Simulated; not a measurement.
**96-atom supercell of wurtzite AlN with displaced atoms**

How much do forces and the gap depend on the functional when the atoms are displaced? Levels: PBEsol, HSE06 and r²SCAN.

Program: an electronic-structure code, PAW, plane waves. These are calculated values, not measurements.

## (1) The starting cell

96 atoms (48 Al, 48 N); a = 9.341 Å, b = 10.787 Å, c = 9.967 Å, α = 90.00°, β = 90.00°, γ = 90.00°. All atoms were shaken off their sites by about 0.07 Å along each axis.

Steps to follow: (2) PBEsol single point at the single k point (¼, ¼, ¼), on 1 × data-centre GPU with 8 threads; (3) HSE06 single point at the single k point (¼, ¼, ¼), on 1 × data-centre GPU with 8 threads; (4) r²SCAN single point at the single k point (¼, ¼, ¼), on 1 × data-centre GPU with 8 threads.

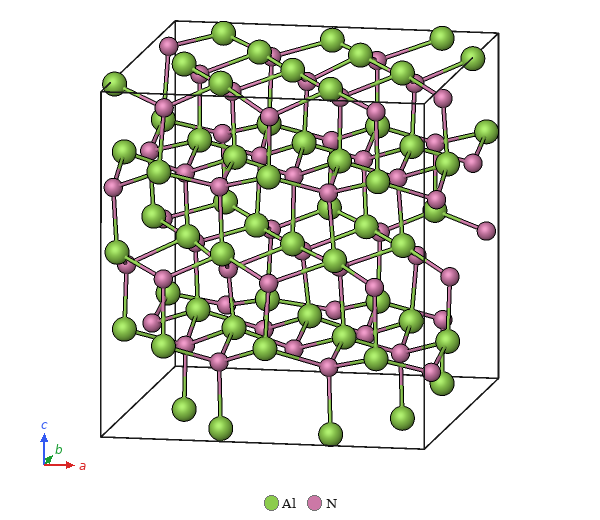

The starting cell, seen slightly off an axis (aluminium green, nitrogen pink). Atoms on faces are repeated.

## (2) PBEsol on the given atoms

in.yaml

```yaml
crystal:
  lattice:
    - [9.341448, 0.000000, 0.000000]
    - [0.000000, 10.786575, 0.000000]
    - [0.000000, 0.000000, 9.967057]
  atoms:
    - { symbol: Al, position: [0.175035, 0.080131, 0.252813] }
    - { symbol: Al, position: [0.158341, 0.090552, 0.754436] }
    - { symbol: Al, position: [0.998049, 0.324558, 0.245558] }
    - { symbol: Al, position: [0.996363, 0.329464, 0.758243] }
    - { symbol: Al, position: [0.488125, 0.083039, 0.256128] }
    - { symbol: Al, position: [0.498304, 0.089229, 0.752241] }
    - { symbol: Al, position: [0.334207, 0.337198, 0.259571] }
    - { symbol: Al, position: [0.337363, 0.335273, 0.753207] }
    - { symbol: Al, position: [0.165862, 0.584487, 0.254775] }
    - { symbol: Al, position: [0.173091, 0.575686, 0.747971] }
    - { symbol: Al, position: [0.012714, 0.847843, 0.243722] }
    - { symbol: Al, position: [0.002274, 0.829811, 0.749163] }
    - { symbol: Al, position: [0.830500, 0.089204, 0.237545] }
    - { symbol: Al, position: [0.836717, 0.085942, 0.751153] }
    - { symbol: Al, position: [0.675741, 0.333793, 0.244906] }
    - { symbol: Al, position: [0.663035, 0.328370, 0.755637] }
    - { symbol: Al, position: [0.512623, 0.580471, 0.249963] }
    - { symbol: Al, position: [0.492527, 0.592266, 0.748111] }
    - { symbol: Al, position: [0.320999, 0.843539, 0.237717] }
    - { symbol: Al, position: [0.332486, 0.816967, 0.751919] }
    - { symbol: Al, position: [0.823313, 0.593151, 0.243179] }
    - { symbol: Al, position: [0.827611, 0.584333, 0.750896] }
    - { symbol: Al, position: [0.667729, 0.824936, 0.247500] }
    - { symbol: Al, position: [0.664653, 0.831703, 0.753625] }
    - { symbol: Al, position: [0.011556, 0.166555, 0.501229] }
    - { symbol: Al, position: [0.006042, 0.157505, 0.990144] }
    - { symbol: Al, position: [0.337979, 0.163343, 0.508800] }
    - { symbol: Al, position: [0.332636, 0.165216, 0.002589] }
    - { symbol: Al, position: [0.172430, 0.418018, 0.501064] }
    - { symbol: Al, position: [0.160011, 0.424072, 0.998740] }
    - { symbol: Al, position: [0.007988, 0.676679, 0.501070] }
    - { symbol: Al, position: [0.994000, 0.680598, 0.991330] }
    - { symbol: Al, position: [0.684037, 0.169248, 0.500191] }
    - { symbol: Al, position: [0.675183, 0.154082, 0.999315] }
    - { symbol: Al, position: [0.497771, 0.414021, 0.492064] }
    - { symbol: Al, position: [0.498258, 0.413475, 0.994978] }
    - { symbol: Al, position: [0.328424, 0.666732, 0.488239] }
    - { symbol: Al, position: [0.336805, 0.668124, 0.989626] }
    - { symbol: Al, position: [0.173028, 0.923232, 0.497665] }
    - { symbol: Al, position: [0.165398, 0.930716, 0.984301] }
    - { symbol: Al, position: [0.838801, 0.415799, 0.499062] }
    - { symbol: Al, position: [0.835618, 0.421963, 0.997192] }
    - { symbol: Al, position: [0.669700, 0.657780, 0.497651] }
    - { symbol: Al, position: [0.650882, 0.661350, 0.993192] }
    - { symbol: Al, position: [0.495836, 0.917552, 0.493569] }
    - { symbol: Al, position: [0.507367, 0.906912, 0.981174] }
    - { symbol: Al, position: [0.821019, 0.922179, 0.496137] }
    - { symbol: Al, position: [0.844824, 0.916423, 0.996650] }
    - { symbol: N, position: [0.984030, 0.166101, 0.187885] }
    - { symbol: N, position: [0.001198, 0.160625, 0.689660] }
    - { symbol: N, position: [0.328023, 0.162416, 0.195527] }
    - { symbol: N, position: [0.329549, 0.163792, 0.702900] }
    - { symbol: N, position: [0.164549, 0.422310, 0.184756] }
    - { symbol: N, position: [0.166548, 0.410254, 0.686250] }
    - { symbol: N, position: [0.004979, 0.666752, 0.193472] }
    - { symbol: N, position: [0.997793, 0.665976, 0.691407] }
    - { symbol: N, position: [0.664286, 0.175644, 0.189240] }
    - { symbol: N, position: [0.665807, 0.166126, 0.696242] }
    - { symbol: N, position: [0.503012, 0.410995, 0.188518] }
    - { symbol: N, position: [0.503573, 0.407440, 0.689909] }
    - { symbol: N, position: [0.353197, 0.660896, 0.188774] }
    - { symbol: N, position: [0.338760, 0.674096, 0.687029] }
    - { symbol: N, position: [0.175753, 0.926282, 0.198617] }
    - { symbol: N, position: [0.164990, 0.918703, 0.696256] }
    - { symbol: N, position: [0.831390, 0.414401, 0.187106] }
    - { symbol: N, position: [0.823719, 0.410876, 0.694368] }
    - { symbol: N, position: [0.665755, 0.667649, 0.183148] }
    - { symbol: N, position: [0.657736, 0.672725, 0.688157] }
    - { symbol: N, position: [0.513258, 0.916279, 0.197294] }
    - { symbol: N, position: [0.502899, 0.916609, 0.688254] }
    - { symbol: N, position: [0.846281, 0.919947, 0.181253] }
    - { symbol: N, position: [0.825618, 0.911537, 0.693260] }
    - { symbol: N, position: [0.172932, 0.087199, 0.445787] }
    - { symbol: N, position: [0.174586, 0.090983, 0.940835] }
    - { symbol: N, position: [0.003631, 0.330122, 0.431941] }
    - { symbol: N, position: [0.982639, 0.327772, 0.947674] }
    - { symbol: N, position: [0.499917, 0.082091, 0.445831] }
    - { symbol: N, position: [0.505252, 0.070419, 0.930952] }
    - { symbol: N, position: [0.317432, 0.331233, 0.429762] }
    - { symbol: N, position: [0.324917, 0.351354, 0.940284] }
    - { symbol: N, position: [0.158010, 0.583282, 0.448805] }
    - { symbol: N, position: [0.171959, 0.582544, 0.937097] }
    - { symbol: N, position: [0.001637, 0.829588, 0.461695] }
    - { symbol: N, position: [0.015987, 0.842937, 0.959105] }
    - { symbol: N, position: [0.826897, 0.083715, 0.445122] }
    - { symbol: N, position: [0.832279, 0.081181, 0.954411] }
    - { symbol: N, position: [0.661416, 0.335100, 0.446594] }
    - { symbol: N, position: [0.664974, 0.327551, 0.939955] }
    - { symbol: N, position: [0.489910, 0.578370, 0.438026] }
    - { symbol: N, position: [0.503646, 0.585294, 0.927262] }
    - { symbol: N, position: [0.336742, 0.829146, 0.443394] }
    - { symbol: N, position: [0.337223, 0.830266, 0.942740] }
    - { symbol: N, position: [0.842630, 0.586525, 0.435039] }
    - { symbol: N, position: [0.835336, 0.590186, 0.932713] }
    - { symbol: N, position: [0.671081, 0.838427, 0.444775] }
    - { symbol: N, position: [0.661956, 0.837381, 0.941893] }
  symmetry: { detect: false }
kpoints:
  mp_grid: { grid: [1, 1, 1], shift: [0.25, 0.25, 0.25] }
hamiltonian:
  xc: pbesol
scf:
  occupations: { method: fermi_dirac, width: 0.01 }
output:
  forces: true
  eigenvalues: true
  stress: true
  populations: true
  eigenstates: { kpoints: [[0.25, 0.25, 0.25]], e_range: [-6.0, 6.0], localisation: true }
```

What it wrote:

```text
Pseudopotentials: kind: paw
Functional definition: PBEsol
  exchange = pbesol_x
  correlation = pbesol_c
Crystal: 96 atoms, lattice volume = 1004.303 Å³
Basis set: ecut = 420 eV, 19611 PW (Γ), exchange–correlation on 128×150×144 points (8 copies of the dense FFT grid, shifted against one another)
Bands: 288, of which v1, the nominal top of the filled ones, is band 192 counted from 1 (191 counted from 0)
Symmetry: 1 space group operations
k-points: 1
Non-local potential: Al, projectors of the file, l = 0: 2, l = 1: 2, l = 2: 1
Non-local potential: N, projectors of the file, l = 0: 2, l = 1: 2, l = 2: 1
PAW form: soft (Blöchl's): semilocal exchange-correlation on the pseudo side does not see the compensation charge
PAW frozen core: Al, regenerated for the run's functional, and the local potential with it (the file was generated under x = pbe(κ = 0.804, μ = 0.2195149727645171), c = pbe(β = 0.06672455060314922))
PAW frozen core: N, regenerated for the run's functional, and the local potential with it (the file was generated under x = pbe(κ = 0.804, μ = 0.2195149727645171), c = pbe(β = 0.06672455060314922))
PAW one-centre angular grid: Al, 110 points (default); XC on 64 Gauss nodes
PAW one-centre angular grid: N, 110 points (default); XC on 64 Gauss nodes
Initial density: superposition of atomic densities (neutral atoms: chi_scale 0, normalization atom), corrected by the library's trained network
Initial wavefunctions: pseudopotential atomic-orbital guess
Functional: x = pbesol(κ = 0.804, μ = 0.12345679012345678), c = pbesol(β = 0.046)
SCF iter   1: F=—  HF=-43473.003771 eV  |F-HF|=—  |Δ(HF+E_count)|=         —  Δρ=1.02e-2  dr2=1.12e0  ethr=1.77e-3  ⟨swp⟩=6.0  Hψ=1323  notcnv=0  defer=37
preconditioner: auto → Resta (q_TF=auto, 2.324 Å⁻¹)  ε∞=4.2  [insulator: Δε(μ)=4.304 eV  Ē_g=12.833 eV  σ=0.010 eV  W_gap=1.00  n_scr=218 (ndim 8)  ℏωp=23.0 eV  f_vac=0.000  D(μ)=0.00/eV (n_scr^D=0)  ε∞_Penn≈4.2]
SCF iter   2: F=—  HF=-43472.701614 eV  |F-HF|=—  |Δ(HF+E_count)|=   3.02e-1  Δρ=3.21e-3  dr2=1.33e-1  ethr=2.93e-4  ⟨swp⟩=3.0  Hψ=488  notcnv=0  defer=92
SCF iter   3: F=—  HF=-43472.667305 eV  |F-HF|=—  |Δ(HF+E_count)|=   3.43e-2  Δρ=7.25e-4  dr2=4.98e-3  ethr=3.46e-5  ⟨swp⟩=2.0  Hψ=389  notcnv=0  defer=92
[... 1 line left out ...]
SCF iter   5: F=—  HF=-43472.666892 eV  |F-HF|=—  |Δ(HF+E_count)|=   7.88e-4  Δρ=2.78e-5  dr2=1.15e-5  ethr=2.72e-8  ⟨swp⟩=2.0  Hψ=388  notcnv=0  defer=92
SCF iter   6: F=—  HF=-43472.667747 eV  |F-HF|=—  |Δ(HF+E_count)|=   8.55e-4  Δρ=8.51e-6  dr2=8.57e-7  ethr=2.99e-9  ⟨swp⟩=2.0  Hψ=480  notcnv=0  defer=92
SCF iter   7: F=-43472.667747 eV  HF=-43472.667747 eV  |F-HF|=3.08e-8  |Δ(HF+E_count)|=   1.51e-7  Δρ=1.90e-6  dr2=5.10e-8  ethr=2.60e-11  ⟨swp⟩=15.0  Hψ=1757  notcnv=0
SCF 1 converged in 7 iterations: F = -43472.667747 eV  dr2 = 5.10e-8
NSCF: frozen V_eff on 1 k-points
SCF converged after 7 iterations
Free energy (F): -43472.667747 eV
Harris-Foulkes:  -43472.667747 eV  (|F-HF|=3.08e-8)
Internal energy: -43472.667747 eV  (E = F + TS)
E sigma→0 (E₀):  -43472.667747 eV
Fermi energy:    9.392037 eV
--- Per-component energies (eV) ---
  E_band       = 680.110964
  E_kinetic    = 7634.685294
  E_local      = -10814.657086  (includes V_loc(G=0)·N_el)
  E_nonlocal   = 2682.804170
  E_hartree    = 3730.279935
  E_xc         = -4835.419926
  E_vxc        = -5160.621676  (∫ρ·V_xc dr)
  E_paw        = -27735.889166  (= ΣΔE_a)
  E_vpaw       = -1122.662864  (= ΣTr[D̂ρ^β])
  E_aug_tail   = 0.004515  (compensation charges beyond the density's cutoff)
  E_ewald      = -14136.742899
  E_core_change = 2.267417  (= ΣΔE_core)
  E_smearing   = -0.000000  (= −TS)
  E_closure    = 0.000000  (closes the sum)
  Σ components = -43472.667747   (vs F -43472.667747, Δ=0.00e0)
--- Forces (eV/Å), atoms counted from 1 ---
  atom   1  Al    -2.45110560     2.62666258     1.01279479
  atom   2  Al     2.41080284    -2.11594931    -0.99310258
  atom   3  Al     0.41463964     2.20152615    -0.43721964
  atom   4  Al    -0.40313935     0.77799864    -1.05378974
[... 59 lines left out ...]
  atom  64  N      0.51785593     0.01911370     0.52022744
  atom  65  N      0.95745645     1.84681616    -0.05106417
  atom  66  N      1.82870097     0.90038784    -0.43575716
  atom  67  N     -0.27079626    -0.37259558    -0.46752721
  atom  68  N      1.02056423    -1.67747237    -0.03980290
  atom  69  N     -2.37812516     0.55650440    -1.24580947
  atom  70  N     -1.15558129    -0.09293967     0.50222090
  atom  71  N     -1.25144099    -0.41657083     1.57669250
  atom  72  N      1.69846258     1.21230071     0.74570313
  atom  73  N      0.01426432    -0.65213271    -0.76217087
  atom  74  N     -1.11887254    -0.19733343    -0.43740358
  atom  75  N     -0.20477764     0.09202923     1.57220232
  atom  76  N      3.12088958    -0.22708994    -1.38309340
  atom  77  N      0.21597986     1.17379430    -0.22899761
  atom  78  N     -0.75982592     2.15468432     2.43243174
  atom  79  N      2.43138440    -0.62658490     3.92415648
  atom  80  N      0.62608854    -2.90998478    -0.07858868
  atom  81  N      1.79887842    -0.25774520    -0.97007043
  atom  82  N     -1.21230084     1.46052693    -0.59087134
  atom  83  N      0.21291902     4.79684552    -3.08171528
  atom  84  N     -2.54005349    -1.09818077    -2.93805349
  atom  85  N      3.49459402    -0.22371237    -1.72432773
  atom  86  N      2.76561439    -0.96656391    -3.01687307
  atom  87  N      1.71823393    -0.28421142    -1.45509666
  atom  88  N      0.05025269     0.40892622     0.69543264
  atom  89  N      1.67360714     0.32954257     0.12866202
  atom  90  N     -1.91937947    -1.38437730     1.20601246
  atom  91  N     -1.43876212     1.28615454    -1.53894833
  atom  92  N     -1.30151763     0.79994050    -0.41992470
  atom  93  N     -1.19321500    -0.50153546     0.49660700
  atom  94  N     -0.85069415    -0.10079042     1.64990182
  atom  95  N     -1.86842185    -2.57555509    -1.89169428
  atom  96  N      4.34040039    -2.99110771    -0.60237925
  max |Σ_I F_I| component: 4.57e-5 eV/Å
--- Stress (GPa, compression-positive) ---
        5.425483      -1.236245      -0.357997
       -1.236258       4.835349       0.052742
       -0.357993       0.052752       0.733782
  P = ⅓ Tr σ = 3.6649 GPa (36.649 kbar)
--- Band table (eV) ---
[... 1 line left out ...]
--- Löwdin populations: 96 sites ---
  site symbol       q [e]
     0     Al      1.9038
     1     Al      1.9053
     2     Al      1.9202
     3     Al      1.9509
     4     Al      1.9418
     5     Al      1.9125
     6     Al      1.9058
     7     Al      1.9573
     8     Al      1.9501
     9     Al      1.9480
    10     Al      1.9486
    11     Al      1.9645
    12     Al      1.9186
    13     Al      1.9399
    14     Al      1.9338
    15     Al      1.9296
    16     Al      1.9311
    17     Al      1.9109
    18     Al      1.9428
    19     Al      1.9288
    20     Al      1.9336
    21     Al      1.9379
    22     Al      1.9184
    23     Al      1.9330
    24     Al      1.9063
    25     Al      1.9055
    26     Al      1.9181
    27     Al      1.9115
    28     Al      1.9050
    29     Al      1.9220
    30     Al      1.8905
    31     Al      1.9261
    32     Al      1.9095
    33     Al      1.8960
    34     Al      1.9364
    35     Al      1.9228
    36     Al      1.8976
    37     Al      1.9309
    38     Al      1.9458
    39     Al      1.8607
    40     Al      1.9540
    41     Al      1.9152
    42     Al      1.9515
    43     Al      1.8982
    44     Al      1.9233
    45     Al      1.9061
    46     Al      1.9054
    47     Al      1.8992
    48      N      6.0188
    49      N      6.0290
    50      N      6.0230
    51      N      6.0133
    52      N      5.9938
    53      N      6.0016
    54      N      5.9688
    55      N      5.9930
    56      N      6.0080
    57      N      6.0124
    58      N      5.9909
    59      N      5.9861
    60      N      5.9550
    61      N      6.0478
    62      N      6.0816
    63      N      5.9744
    64      N      6.0078
    65      N      5.9855
    66      N      6.0521
    67      N      6.0084
    68      N      5.9751
    69      N      5.9761
    70      N      6.0026
    71      N      5.9798
    72      N      6.0311
    73      N      6.0696
    74      N      5.9969
    75      N      6.0047
    76      N      6.0036
    77      N      6.0054
    78      N      6.0371
    79      N      6.0029
    80      N      6.0265
    81      N      6.0055
    82      N      5.9938
    83      N      6.0532
    84      N      6.0216
    85      N      6.0394
    86      N      6.0013
    87      N      5.9971
    88      N      6.0075
    89      N      6.0502
    90      N      6.0077
    91      N      6.0181
    92      N      5.9786
    93      N      6.0083
    94      N      6.0054
    95      N      6.0342
  spilling = 0.008360 (of n_electrons = 384.000000)
```

Run time: 4.5 s. Hardware: 1 × data-centre GPU with 8 threads, shared host; peak host memory 2.3 GiB.

Spacing of the frontier levels at the single k point (¼, ¼, ¼): 4.34 eV (7.222 to 11.562 eV).

Frontier states and how far they spread:

```csv
level (eV),spin,filling,atoms sharing it,main element,its share,largest atom
-0.38,both,2.00,21.9,N,0.84,N70 (0.14)
-0.28,both,2.00,31.1,N,0.85,–
-0.26,both,2.00,26.2,N,0.85,–
-0.18,both,2.00,21.6,N,0.86,N70 (0.16)
-0.12,both,2.00,23.1,N,0.86,N83 (0.11)
0.00,both,2.00,17.2,N,0.86,N69 (0.15)
4.34,both,0.00,79.7,N,0.57,–
4.62,both,0.00,75.3,Al,0.56,–
```

Forces on the displaced atoms, rms: Al 3.06, N 2.73 eV/Å; the largest is 7.66 eV/Å.

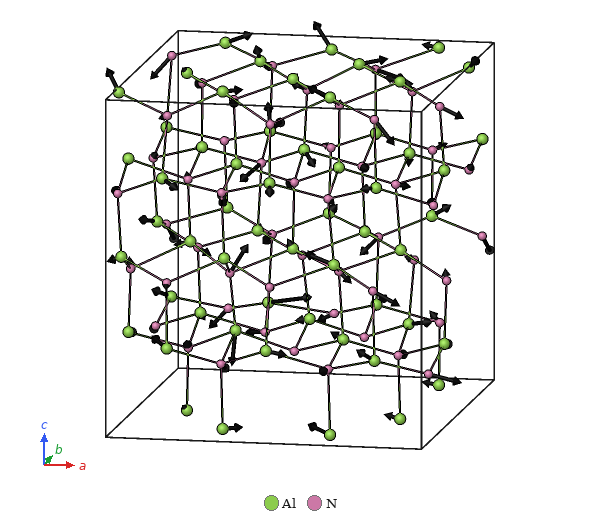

Forces as black arrows, 0.23 Å for 1 eV/Å.

## (3) HSE06 on the same atoms

in.yaml: that of step 2 with these lines changed.

```diff
@@ -106,3 +106,3 @@
 hamiltonian:
-  xc: pbesol
+  xc: hse06
 scf:
@@ -112,3 +112,2 @@
   eigenvalues: true
-  stress: true
   populations: true
```

The log of this run was not kept. Its report gave:

```csv
item,value
plane waves,19611
k points,1
bands,288
electrons,384
SCF iterations,14
outer exchange loops,2
free energy (eV),-44372.2777
E at zero smearing (eV),-44372.2777
Fermi energy (eV),9.311
largest force (eV/Å),7.898 on atom 19
```

Run time: 24 s. Hardware: 1 × data-centre GPU with 8 threads, shared host; peak host memory 3.6 GiB.

At the single k point (¼, ¼, ¼) the filled levels end at 6.437 eV and the empty ones begin at 12.185 eV, a spacing of 5.75 eV.

Frontier states and how far they spread:

```csv
level (eV),spin,filling,atoms sharing it,main element,its share,largest atom
-0.32,both,2.00,28.6,N,0.85,–
-0.28,both,2.00,26.6,N,0.85,–
-0.21,both,2.00,22.6,N,0.85,N70 (0.15)
-0.13,both,2.00,21.4,N,0.86,N83 (0.13)
0.00,both,2.00,16.8,N,0.86,N69 (0.15)
5.75,both,0.00,79.3,N,0.55,–
6.04,both,0.00,73.8,Al,0.57,–
6.14,both,0.00,72.1,Al,0.57,–
```

Forces on the displaced atoms, rms: Al 3.16, N 2.84 eV/Å; the largest is 7.90 eV/Å.

Against PBEsol, the force components have a slope of 1.034 and differ by 0.074 eV/Å rms.

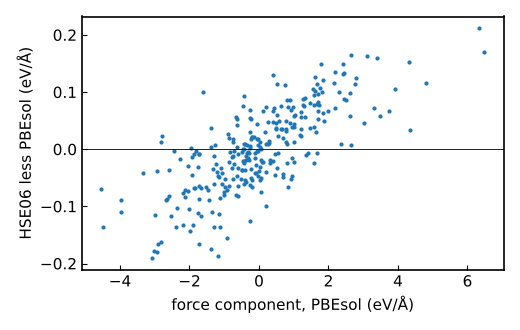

Change of each force component from PBEsol to HSE06.

## (4) r²SCAN on the same atoms

in.yaml: that of step 3 with these lines changed.

```diff
@@ -106,3 +106,3 @@
 hamiltonian:
-  xc: hse06
+  xc: r2scan
 scf:
```

From the report of the run (the log itself wasn't saved):

```csv
item,value
plane waves,25509
k points,1
bands,288
electrons,384
SCF iterations,8
free energy (eV),-44553.3278
E at zero smearing (eV),-44553.3278
Fermi energy (eV),9.603
largest force (eV/Å),7.903 on atom 19
```

Run time: 5.7 s. Hardware: 1 × data-centre GPU with 8 threads, shared host; peak host memory 3.3 GiB.

At the single k point (¼, ¼, ¼) the filled levels end at 7.099 eV and the empty ones begin at 12.108 eV, a spacing of 5.01 eV.

The states next to the gap (eigenstates.tsv), from the top filled level:

```csv
level (eV),spin,filling,atoms sharing it,main element,its share,largest atom
-0.39,both,2.00,19.5,N,0.84,N70 (0.16)
-0.30,both,2.00,29.8,N,0.85,–
-0.26,both,2.00,24.5,N,0.85,–
-0.19,both,2.00,20.0,N,0.85,N70 (0.17)
-0.13,both,2.00,21.2,N,0.86,N83 (0.12)
0.00,both,2.00,15.8,N,0.86,N69 (0.15)
5.01,both,0.00,80.1,N,0.56,–
5.35,both,0.00,71.7,Al,0.56,–
```

Root-mean-square force by element: Al 3.17, N 2.83 eV/Å; the largest is 7.90 eV/Å.

Against PBEsol, the force components have a slope of 1.034 and differ by 0.074 eV/Å rms.

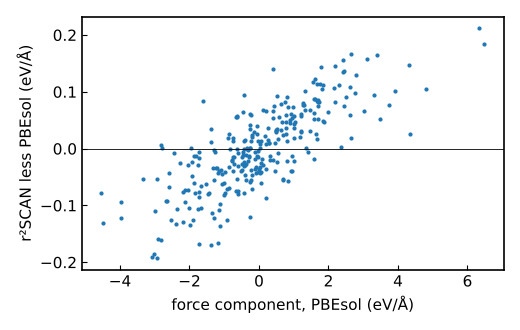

Change of each force component from PBEsol to r²SCAN.

## (5) Results

```
 level         time  top filled to lowest empty (eV)  pressure (GPa)  force change (eV/Å rms)
PBEsol  4.5 s (GPU)                             4.34            3.66                        0
 HSE06   24 s (GPU)                             5.75               -                    0.074
r²SCAN  5.7 s (GPU)                             5.01               -                    0.074
```

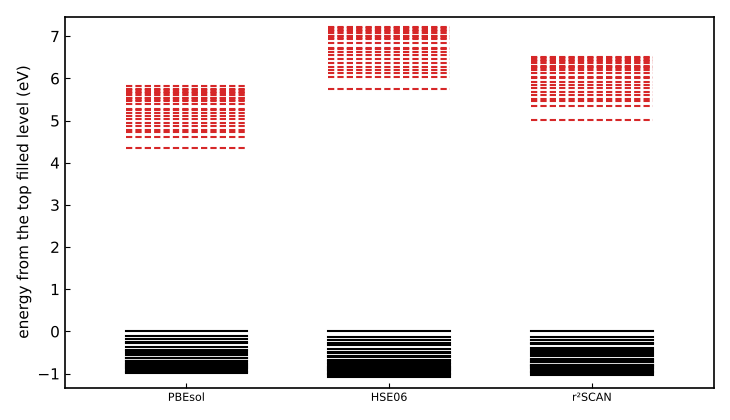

Levels near the gap by PBEsol, HSE06, r²SCAN: filled black, empty red and dashed.

**Reading.** At the same k points, PBEsol gives a spacing 1.41 eV smaller and r²SCAN gives a spacing 0.74 eV smaller than the 5.75 eV of HSE06. The HSE06 single point took about 5.3 times as long as the PBEsol one on the same kind of device. HSE06 forces are 3 % stiffer than those of PBEsol by the slope, and differ by 0.07 eV/Å rms. With one k point the spacing samples only the states that fold onto it, so it can exceed the gap over the zone.
